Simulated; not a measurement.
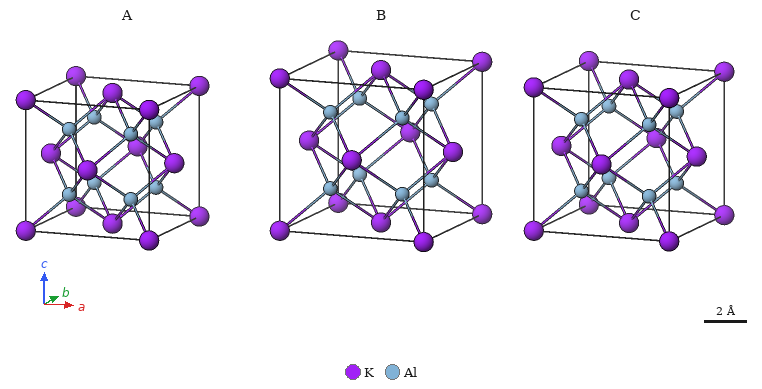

3 geometries from one relaxation of solid KAl2 (built on the fluorite_225 type) (coarse preliminary run), in shuffled order. A ball-and-stick model of the conventional cell (4 times the calculation's cell), seen slightly off an axis. Lengths and directions refer to the drawn axes.

Case: fluorite type (Fm-3m, No. 225).

All numbers below come from an electronic-structure code, DFT PBE, scalar-relativistic, plane waves, PAW. Set-up: plane-wave cutoff 420 eV; k-point mesh 6 × 6 × 6; occupations gaussian; smearing width 0.1 eV; no spin polarisation; cell and atoms relaxed; force threshold 0.04 eV/Å; at most 70 steps.

Put them in the order of the run, from the start to the converged end.

Answer. A, C, B. They are steps 0, 2, 5, at +449 meV per atom, +70.7 meV per atom relative to the last. Over 4 accepted moves (5 points after the start) the energy falls by 449 meV per atom. All forces vanish by symmetry, so only the cell relaxes. The pressure goes from 15.73 to 0.29 GPa. The SCF was repeated once at an unchanged geometry on a basis and grid sized afresh for the cell, which shifted the energy by 12.5 meV per atom at most. The atoms keep their places relative to the cell (all moves are under 0.005 Å). The drawn cell changes as follows: a = b = c 6.393 → 7.454 Å (+16.6 %); the volume changes by +58.5 %. Some distances before and after: Al–K 2.768 → 3.228 Å. The space group stays Fm-3m (No. 225). Cost: 6.7 s on 1 thread of Arm Neoverse V1 (shared host), peak memory 0.33 GiB.
